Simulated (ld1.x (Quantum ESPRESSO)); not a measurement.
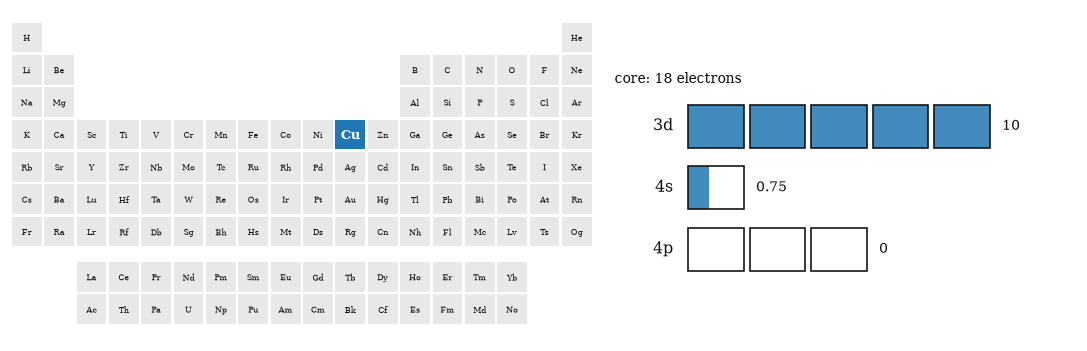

Left, the place of copper in the periodic table; right, the valence shells of the reference configuration: a box for each of the 2l + 1 orbitals, shaded by the share of the shell that is filled, with the electron count at the right.

Pseudopotential generation: Cu (part 1 of 2)

- system: copper (Cu, Z = 29), core [Ar], reference valence 3d10 4s0.75 4p0 (an ion of charge +0.25), valence charge 11.
- method: PAW potential, LDA (PZ), scalar-relativistic, made with ld1.x (Quantum ESPRESSO) 7.5

The input:
```
 &input
   title='Cu', zed=29., rel=1, dft='PZ', iswitch=3,
   config='[Ar] 3d10 4s0.75 4p0',
   nld=3, rlderiv=3.50, eminld=-3.0, emaxld=5.0, deld=0.02
 /
 &inputp
   pseudotype=3, lpaw=.true., tm=.true., lloc=-2, rcloc=0.80,
   nlcc=.true.,
   which_augfun='PSQ', rmatch_augfun_nc=.true.,
   file_pseudopw='Cu.UPF', file_wfcaegen='ae.wfc', file_wfcncgen='nc.wfc', file_beta='beta', file_chi='chi', file_wfcusgen='us.wfc'
 /
6
4S  1  0   0.75   0.00  1.60  2.15  0.0
4S  1  0   0.00   0.45  1.60  2.15  0.0
4P  2  1   0.00   0.00  2.35  3.20  0.0
4P  2  1   0.00   0.15  2.35  3.20  0.0
3D  3  2  10.00   0.00  0.80  1.05  0.0
3D  3  2   0.00  -0.20  0.80  1.05  0.0
 &test
   configts(1)='3d10 4s0.75 4p0'
 /
```

Input of the test run:
```
 &input
   title='Cu', zed=29., rel=1, dft='PZ', iswitch=2,
   config='[Ar] 3d10 4s0.75 4p0'
 /
 &test
   file_pseudo='Cu.UPF', nconf=10,
   configts(1)='3d10 4s0.75 4p0',
   configts(2)='3d10 4s1 4p0',
   configts(3)='3d10 4s0 4p0',
   configts(4)='3d9 4s0 4p0',
   configts(5)='3d8 4s0 4p0',
   configts(6)='3d9 4s1 4p0',
   configts(7)='3d9 4s1 4p1',
   configts(8)='3d10 4s0.5 4p0',
   configts(9)='3d10 4s0.75 4p0', lsdts(9)=1,
   configts(10)='3d10 4s1 4p0', lsdts(10)=1
 /
```

Hardware: 1 CPU thread, shared host.

Run as:
```bash
ld1.x < Cu.in > Cu.out
```

The program's output:
```
     Program LD1 v.7.5
     --------------------------- All-electron run ----------------------------

     Cu
     scalar relativistic calculation

     atomic number is 29.00
     dft =PZ   lsd =0 sic =0 latt =0  beta=0.20 tr2=1.0E-14
     Exchange-correlation= PZ
                           (   1   1   0   0   0   0   0)
     mesh =1199 r(mesh) = 100.25372 a.u. xmin = -7.00 dx = 0.01250
     1 Ry =  13.60569312 eV, c = 137.03599908

     n l     nl                  e(Ry)          e(Ha)          e(eV)
     1 0     1S 1( 2.00)      -649.3890      -324.6945     -8835.3881
     2 0     2S 1( 2.00)       -78.0820       -39.0410     -1062.3592
     2 1     2P 1( 6.00)       -67.5010       -33.7505      -918.3984
     3 0     3S 1( 2.00)        -8.5375        -4.2687      -116.1582
     3 1     3P 1( 6.00)        -5.4423        -2.7212       -74.0465
     3 2     3D 1(10.00)        -0.5393        -0.2697        -7.3376
     4 0     4S 1( 0.75)        -0.4846        -0.2423        -6.5927
     4 1     4P 1( 0.00)        -0.1552        -0.0776        -2.1109

     final scf error:  1.6E-15 reached in  22 iterations

     Etot =   -3304.413045 Ry,   -1652.206523 Ha,  -44958.829848 eV

     Ekin =    3352.191254 Ry,    1676.095627 Ha,   45608.885491 eV
     Encl =   -7957.920172 Ry,   -3978.960086 Ha, -108273.019757 eV
     Eh   =    1431.030712 Ry,     715.515356 Ha,   19470.164715 eV
     Exc  =    -129.714839 Ry,     -64.857420 Ha,   -1764.860297 eV

     normalization and overlap integrals

     s(1S/1S) =  1.000000  <r> =   0.0522  <r2> =    0.0037  r(max) =   0.0341
     s(2S/2S) =  1.000000  <r> =   0.2357  <r2> =    0.0655  r(max) =   0.1960
     s(2P/2P) =  1.000000  <r> =   0.2066  <r2> =    0.0524  r(max) =   0.1585
     s(3S/3S) =  1.000000  <r> =   0.7134  <r2> =    0.5892  r(max) =   0.6112
     s(3P/3P) =  1.000000  <r> =   0.7505  <r2> =    0.6676  r(max) =   0.6189
     s(3D/3D) =  1.000000  <r> =   1.0389  <r2> =    1.5300  r(max) =   0.5961
     s(4S/4S) =  1.000000  <r> =   2.7937  <r2> =    9.1348  r(max) =   2.2149
     s(4P/4P) =  1.000000  <r> =   4.2101  <r2> =   21.3284  r(max) =   3.1826

     ------------------------ End of All-electron run ------------------------

     --------------------- Generating PAW atomic setup --------------------

      Generating local potential from pseudized AE potential:
      Matching radius rcloc =   0.8000
      Enforcing V''(0)=0 (lloc=-2)

      Local pseudo, rcloc= 0.805 Estimated cut-off energy=    48.60 Ry

      Computing core charge for nlcc:

       r > 0.36 : true rho core
       r < 0.36 : rho core = a sin(br)/r    a=  47.08  b=   6.61

      Integrated core pseudo-charge :  10.73
      Wfc-us  4S rcutus= 2.133  Estimated cut-off energy=     9.65 Ry
      Wfc-us  4S rcutus= 2.133  Estimated cut-off energy=    11.23 Ry
      Wfc-us  4P rcutus= 3.183  Estimated cut-off energy=     7.38 Ry
      Wfc-us  4P rcutus= 3.183  Estimated cut-off energy=     8.05 Ry
      Wfc-us  3D rcutus= 1.059  Estimated cut-off energy=   101.92 Ry
      Wfc-us  3D rcutus= 1.059  Estimated cut-off energy=   103.55 Ry

     Required augmentation: PSQ   radius:    3.200000

     Q pseudized with Bessel functions
     Expected ecutrho=     631.2925 due to l1=  2   l2=  2

     Estimated PAW energy = -207.666972 Ryd

     The PAW screened D coefficients
     1.03862     1.10087     0.00000     0.00000     0.00000     0.00000
     1.10087     1.17011     0.00000     0.00000     0.00000     0.00000
     0.00000     0.00000     0.17495     0.17405     0.00000     0.00000
     0.00000     0.00000     0.17405     0.17411     0.00000     0.00000
     0.00000     0.00000     0.00000     0.00000    -2.06079    -1.29261
     0.00000     0.00000     0.00000     0.00000    -1.29261    -0.80985

     The PAW descreened D coefficients (US)
     0.73854     0.72229     0.00000     0.00000     0.00000     0.00000
     0.72229     0.70457     0.00000     0.00000     0.00000     0.00000
     0.00000     0.00000     0.01034     0.00361     0.00000     0.00000
     0.00000     0.00000     0.00361    -0.00314     0.00000     0.00000
     0.00000     0.00000     0.00000     0.00000     3.23472     2.13254
     0.00000     0.00000     0.00000     0.00000     2.13254     1.40517

     ------------------- End of pseudopotential generation -------------------

     --------------------------- All-electron run ----------------------------

     Cu
     scalar relativistic calculation

     atomic number is 29.00
     dft = SLA  PZ   NOGX NOGC   lsd =0 sic =0 latt =0  beta=0.20 tr2=1.0E-14
     Exchange-correlation=  SLA  PZ   NOGX NOGC
                           (   1   1   0   0   0   0   0)
     mesh =1199 r(mesh) = 100.25372 a.u. xmin = -7.00 dx = 0.01250
     1 Ry =  13.60569312 eV, c = 137.03599908

     n l     nl                  e(Ry)          e(Ha)          e(eV)
     1 0     1S 1( 2.00)      -649.3890      -324.6945     -8835.3881
     2 0     2S 1( 2.00)       -78.0820       -39.0410     -1062.3592
     2 1     2P 1( 6.00)       -67.5010       -33.7505      -918.3984
     3 0     3S 1( 2.00)        -8.5375        -4.2687      -116.1582
     3 1     3P 1( 6.00)        -5.4423        -2.7212       -74.0465
     3 2     3D 1(10.00)        -0.5393        -0.2697        -7.3376
     4 0     4S 1( 0.75)        -0.4846        -0.2423        -6.5927
     4 1     4P 1( 0.00)        -0.1552        -0.0776        -2.1109

     final scf error:  1.6E-15 reached in  22 iterations

     Etot =   -3304.413045 Ry,   -1652.206523 Ha,  -44958.829848 eV

     Ekin =    3352.191254 Ry,    1676.095627 Ha,   45608.885491 eV
     Encl =   -7957.920172 Ry,   -3978.960086 Ha, -108273.019757 eV
     Eh   =    1431.030712 Ry,     715.515356 Ha,   19470.164715 eV
     Exc  =    -129.714839 Ry,     -64.857420 Ha,   -1764.860297 eV

     normalization and overlap integrals

     s(1S/1S) =  1.000000  <r> =   0.0522  <r2> =    0.0037  r(max) =   0.0341
     s(2S/2S) =  1.000000  <r> =   0.2357  <r2> =    0.0655  r(max) =   0.1960
     s(2P/2P) =  1.000000  <r> =   0.2066  <r2> =    0.0524  r(max) =   0.1585
     s(3S/3S) =  1.000000  <r> =   0.7134  <r2> =    0.5892  r(max) =   0.6112
     s(3P/3P) =  1.000000  <r> =   0.7505  <r2> =    0.6676  r(max) =   0.6189
     s(3D/3D) =  1.000000  <r> =   1.0389  <r2> =    1.5300  r(max) =   0.5961
     s(4S/4S) =  1.000000  <r> =   2.7937  <r2> =    9.1348  r(max) =   2.2149
     s(4P/4P) =  1.000000  <r> =   4.2101  <r2> =   21.3284  r(max) =   3.1826

     ------------------------ End of All-electron run ------------------------

     Computing logarithmic derivative in   3.49549
     Computing logarithmic derivative in   3.49549
     Computing the partial wave expansion
     R is outside the sphere for l=    0 j= 0.00
     R is outside the sphere for l=    0 j= 0.00
     R is outside the sphere for l=    1 j= 0.00
     R is outside the sphere for l=    1 j= 0.00
     R is outside the sphere for l=    2 j= 0.00
     R is outside the sphere for l=    2 j= 0.00

     ---------------------- Testing the pseudopotential ----------------------

     Cu
     scalar relativistic calculation

     atomic number is 29.00   valence charge is 11.00
     dft = SLA  PZ   NOGX NOGC   lsd =0 sic =0 latt =0  beta=0.20 tr2=1.0E-14
     mesh =1199 r(mesh) = 100.25372 xmin = -7.00 dx = 0.01250

     n l     nl             e AE (Ry)        e PS (Ry)    De AE-PS (Ry)
     3 2     3D   1(10.00)       -0.53930       -0.53933        0.00003
     1 0     4S   1( 0.75)       -0.48455       -0.48457        0.00001
     2 1     4P   1( 0.00)       -0.15515       -0.15516        0.00001

     eps = 5.2E-16  iter =  6

     Etot =   -3304.413045 Ry,   -1652.206523 Ha,  -44958.829848 eV
     Etotps =  -207.667020 Ry,    -103.833510 Ha,   -2825.453745 eV

     Ekin =     188.074987 Ry,      94.037493 Ha,    2558.890555 eV
     Encl =    -364.999408 Ry,    -182.499704 Ha,   -4966.069940 eV
     Ehrt =      98.972205 Ry,      49.486102 Ha,    1346.585449 eV
     Ecxc =    -129.714803 Ry,     -64.857402 Ha,   -1764.859809 eV
     (Ecc =     -25.263741 Ry,     -12.631871 Ha,    -343.730707 eV)

     ---------------------- End of pseudopotential test ----------------------
```

Output of the test run (extracts):
```
     ---------------------- Testing the pseudopotential ----------------------

     Cu
     scalar relativistic calculation

     atomic number is 29.00   valence charge is 11.00
     dft =SLA  PZ   NOGX NOGC   lsd =0 sic =0 latt =0  beta=0.20 tr2=1.0E-14
     mesh =1199 r(mesh) = 100.25372 xmin = -7.00 dx = 0.01250

     n l     nl             e AE (Ry)        e PS (Ry)    De AE-PS (Ry)
     3 2     3D   1(10.00)       -0.53930       -0.53933        0.00003
     1 0     4S   1( 0.75)       -0.48455       -0.48457        0.00001
     2 1     4P   1( 0.00)       -0.15515       -0.15516        0.00001

     eps = 5.2E-16  iter =  6

     Etot =   -3304.413045 Ry,   -1652.206523 Ha,  -44958.829848 eV
     Etotps =  -207.667020 Ry,    -103.833510 Ha,   -2825.453745 eV

     Ekin =     188.074987 Ry,      94.037493 Ha,    2558.890555 eV
     Encl =    -364.999408 Ry,    -182.499704 Ha,   -4966.069940 eV
     Ehrt =      98.972205 Ry,      49.486102 Ha,    1346.585449 eV
     Ecxc =    -129.714803 Ry,     -64.857402 Ha,   -1764.859809 eV
     (Ecc =     -25.263741 Ry,     -12.631871 Ha,    -343.730707 eV)

     ---------------------- End of pseudopotential test ----------------------

     ---------------------- Testing the pseudopotential ----------------------

     Cu
     scalar relativistic calculation

     atomic number is 29.00   valence charge is 11.00
     dft =SLA  PZ   NOGX NOGC   lsd =0 sic =0 latt =0  beta=0.20 tr2=1.0E-14
     mesh =1199 r(mesh) = 100.25372 xmin = -7.00 dx = 0.01250

     n l     nl             e AE (Ry)        e PS (Ry)    De AE-PS (Ry)
     3 2     3D   1(10.00)       -0.39133       -0.39163        0.00030
     1 0     4S   1( 1.00)       -0.35756       -0.35746       -0.00009
     2 1     4P   1( 0.00)       -0.05769       -0.05770        0.00000

     eps = 2.8E-16  iter =  9

     Etot =   -3304.518170 Ry,   -1652.259085 Ha,  -44960.260135 eV
     Etotps =  -207.772151 Ry,    -103.886076 Ha,   -2826.884133 eV
     dEtot_ae =      -0.105124 Ry
     dEtot_ps =      -0.105132 Ry,   Delta E=       0.000007 Ry

     Ekin =     188.076748 Ry,      94.038374 Ha,    2558.914521 eV
     Encl =    -366.645469 Ry,    -183.322735 Ha,   -4988.465742 eV
     Ehrt =     100.587894 Ry,      50.293947 Ha,    1368.568020 eV
     Ecxc =    -129.791325 Ry,     -64.895662 Ha,   -1765.900931 eV
     (Ecc =     -25.263741 Ry,     -12.631871 Ha,    -343.730707 eV)

     ---------------------- End of pseudopotential test ----------------------

     ---------------------- Testing the pseudopotential ----------------------

     Cu
     scalar relativistic calculation

     atomic number is 29.00   valence charge is 11.00
     dft =SLA  PZ   NOGX NOGC   lsd =0 sic =0 latt =0  beta=0.20 tr2=1.0E-14
     mesh =1199 r(mesh) = 100.25372 xmin = -7.00 dx = 0.01250

     n l     nl             e AE (Ry)        e PS (Ry)    De AE-PS (Ry)
     3 2     3D   1(10.00)       -1.02947       -1.02857       -0.00090
     1 0     4S   1( 0.00)       -0.89362       -0.89418        0.00056
     2 1     4P   1( 0.00)       -0.48749       -0.48786        0.00037

     eps = 6.2E-15  iter =  9

     Etot =   -3303.898252 Ry,   -1651.949126 Ha,  -44951.825730 eV
     Etotps =  -207.151950 Ry,    -103.575975 Ha,   -2818.445856 eV
     dEtot_ae =       0.514793 Ry
     dEtot_ps =       0.515070 Ry,   Delta E=      -0.000277 Ry

     Ekin =     187.905652 Ry,      93.952826 Ha,    2556.586640 eV
     Encl =    -359.425793 Ry,    -179.712897 Ha,   -4890.237041 eV
     Ehrt =      93.841024 Ry,      46.920512 Ha,    1276.772176 eV
     Ecxc =    -129.472833 Ry,     -64.736416 Ha,   -1761.567630 eV
     (Ecc =     -25.263741 Ry,     -12.631871 Ha,    -343.730707 eV)

     ---------------------- End of pseudopotential test ----------------------

     ---------------------- Testing the pseudopotential ----------------------

     Cu
     scalar relativistic calculation

     atomic number is 29.00   valence charge is 11.00
     dft =SLA  PZ   NOGX NOGC   lsd =0 sic =0 latt =0  beta=0.20 tr2=1.0E-14
     mesh =1199 r(mesh) = 100.25372 xmin = -7.00 dx = 0.01250

     n l     nl             e AE (Ry)        e PS (Ry)    De AE-PS (Ry)
     3 2     3D   1( 9.00)       -2.20362       -2.21594        0.01232  !
     1 0     4S   1( 0.00)       -1.65738       -1.65776        0.00038
     2 1     4P   1( 0.00)       -1.13097       -1.15747        0.02650  !

     eps = 8.4E-16  iter =  9

     Etot =   -3302.304289 Ry,   -1651.152145 Ha,  -44930.138757 eV
     Etotps =  -205.554096 Ry,    -102.777048 Ha,   -2796.705957 eV
     dEtot_ae =       2.108756 Ry
     dEtot_ps =       2.112923 Ry,   Delta E=      -0.004167 Ry

     Ekin =     184.882400 Ry,      92.441200 Ha,    2515.453199 eV
     Encl =    -344.424161 Ry,    -172.212081 Ha,   -4686.129442 eV
     Ehrt =      82.358351 Ry,      41.179175 Ha,    1120.542443 eV
     Ecxc =    -128.370686 Ry,     -64.185343 Ha,   -1746.572157 eV
     (Ecc =     -25.263741 Ry,     -12.631871 Ha,    -343.730707 eV)

     ---------------------- End of pseudopotential test ----------------------

     ---------------------- Testing the pseudopotential ----------------------

     Cu
     scalar relativistic calculation

     atomic number is 29.00   valence charge is 11.00
     dft =SLA  PZ   NOGX NOGC   lsd =0 sic =0 latt =0  beta=0.20 tr2=1.0E-14
     mesh =1199 r(mesh) = 100.25372 xmin = -7.00 dx = 0.01250

     n l     nl             e AE (Ry)        e PS (Ry)    De AE-PS (Ry)
     3 2     3D   1( 8.00)       -3.61951       -3.67481        0.05530  !
     1 0     4S   1( 0.00)       -2.54486       -2.55159        0.00673  !
     2 1     4P   1( 0.00)       -1.91208       -1.91208        0.00000

     eps = 9.2E-17  iter =  9

     Etot =   -3299.411094 Ry,   -1649.705547 Ha,  -44890.774829 eV
     Etotps =  -202.630086 Ry,    -101.315043 Ha,   -2756.922761 eV
     dEtot_ae =       5.001952 Ry
     dEtot_ps =       5.036934 Ry,   Delta E=      -0.034983 Ry

     Ekin =     178.919223 Ry,      89.459611 Ha,    2434.320035 eV
     Encl =    -324.399064 Ry,    -162.199532 Ha,   -4413.674117 eV
     Ehrt =      69.720443 Ry,      34.860222 Ha,     948.594952 eV
     Ecxc =    -126.870687 Ry,     -63.435343 Ha,   -1726.163631 eV
     (Ecc =     -25.263741 Ry,     -12.631871 Ha,    -343.730707 eV)

     ---------------------- End of pseudopotential test ----------------------

     ---------------------- Testing the pseudopotential ----------------------

     Cu
     scalar relativistic calculation

     atomic number is 29.00   valence charge is 11.00
     dft =SLA  PZ   NOGX NOGC   lsd =0 sic =0 latt =0  beta=0.20 tr2=1.0E-14
     mesh =1199 r(mesh) = 100.25372 xmin = -7.00 dx = 0.01250

     n l     nl             e AE (Ry)        e PS (Ry)    De AE-PS (Ry)
     3 2     3D   1( 9.00)       -1.41147       -1.42230        0.01083  !
     1 0     4S   1( 1.00)       -1.02415       -1.02368       -0.00047
     2 1     4P   1( 0.00)       -0.58100       -0.58832        0.00732  !

     eps = 1.6E-15  iter = 10

     Etot =   -3303.643421 Ry,   -1651.821710 Ha,  -44948.358573 eV
     Etotps =  -206.893315 Ry,    -103.446657 Ha,   -2814.926947 eV
     dEtot_ae =       0.769624 Ry
     dEtot_ps =       0.773705 Ry,   Delta E=      -0.004081 Ry

     Ekin =     186.032206 Ry,      93.016103 Ha,    2531.097110 eV
     Encl =    -354.051716 Ry,    -177.025858 Ha,   -4817.119002 eV
     Ehrt =      89.953501 Ry,      44.976750 Ha,    1223.879726 eV
     Ecxc =    -128.827305 Ry,     -64.413653 Ha,   -1752.784781 eV
     (Ecc =     -25.263741 Ry,     -12.631871 Ha,    -343.730707 eV)

     ---------------------- End of pseudopotential test ----------------------

     ---------------------- Testing the pseudopotential ----------------------

     Cu
     scalar relativistic calculation

     atomic number is 29.00   valence charge is 11.00
     dft =SLA  PZ   NOGX NOGC   lsd =0 sic =0 latt =0  beta=0.20 tr2=1.0E-14
     mesh =1199 r(mesh) = 100.25372 xmin = -7.00 dx = 0.01250

     n l     nl             e AE (Ry)        e PS (Ry)    De AE-PS (Ry)
     3 2     3D   1( 9.00)       -0.86955       -0.85638       -0.01317  !
     1 0     4S   1( 1.00)       -0.54219       -0.53745       -0.00475
     2 1     4P   1( 1.00)       -0.16621       -0.16792        0.00171

     eps = 5.7E-15  iter = 20

     Etot =   -3304.008496 Ry,   -1652.004248 Ha,  -44953.325676 eV
     Etotps =  -207.262591 Ry,    -103.631296 Ha,   -2819.951210 eV
     dEtot_ae =       0.404549 Ry
     dEtot_ps =       0.404429 Ry,   Delta E=       0.000120 Ry

     Ekin =     187.439634 Ry,      93.719817 Ha,    2550.246146 eV
     Encl =    -361.342731 Ry,    -180.671366 Ha,   -4916.318315 eV
     Ehrt =      95.832041 Ry,      47.916020 Ha,    1303.861341 eV
     Ecxc =    -129.191535 Ry,     -64.595768 Ha,   -1757.740382 eV
     (Ecc =     -25.263741 Ry,     -12.631871 Ha,    -343.730707 eV)

     ---------------------- End of pseudopotential test ----------------------

     ---------------------- Testing the pseudopotential ----------------------

     Cu
     scalar relativistic calculation

     atomic number is 29.00   valence charge is 11.00
     dft =SLA  PZ   NOGX NOGC   lsd =0 sic =0 latt =0  beta=0.20 tr2=1.0E-14
     mesh =1199 r(mesh) = 100.25372 xmin = -7.00 dx = 0.01250

     n l     nl             e AE (Ry)        e PS (Ry)    De AE-PS (Ry)
     3 2     3D   1(10.00)       -0.69563       -0.69538       -0.00025
     1 0     4S   1( 0.50)       -0.61713       -0.61729        0.00016
     2 1     4P   1( 0.00)       -0.26113       -0.26120        0.00008

     eps = 5.9E-16  iter =  9

     Etot =   -3304.275454 Ry,   -1652.137727 Ha,  -44956.957823 eV
     Etotps =  -207.529384 Ry,    -103.764692 Ha,   -2823.581112 eV
     dEtot_ae =       0.137591 Ry
     dEtot_ps =       0.137636 Ry,   Delta E=      -0.000045 Ry

     Ekin =     188.047005 Ry,      94.023502 Ha,    2558.509838 eV
     Encl =    -363.241343 Ry,    -181.620671 Ha,   -4942.150237 eV
     Ehrt =      97.300168 Ry,      48.650084 Ha,    1323.836226 eV
     Ecxc =    -129.635214 Ry,     -64.817607 Ha,   -1763.776939 eV
     (Ecc =     -25.263741 Ry,     -12.631871 Ha,    -343.730707 eV)

     ---------------------- End of pseudopotential test ----------------------
```

(Continued in part 2.) Outcome of the run: generated, with a ghost state.

The calculation behind this took 2.5 s of wall time on one thread (processor not recorded).
